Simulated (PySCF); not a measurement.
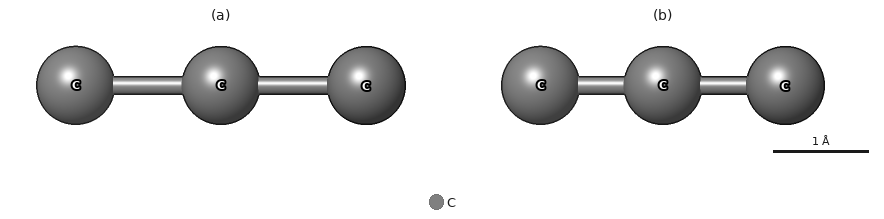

The structure of C3 before (left) and after (right) a relaxation, at one scale.

The picture is a ball-and-stick view, seen face on.

The start comes from MMFF94s.

Computed with PBE0-D3(BJ)/def2-SVP geometry optimisation, gas phase in PySCF. 

> Summarise the run.

Over 6 geometry steps the energy falls by 257.8 kJ/mol. The largest moves after the best rigid fit, 0.24 Å, are those of C atoms. Among the contacts that change: C–C 1.540 → 1.297 Å. The run took of the order of 2.6 core-seconds on a shared host.
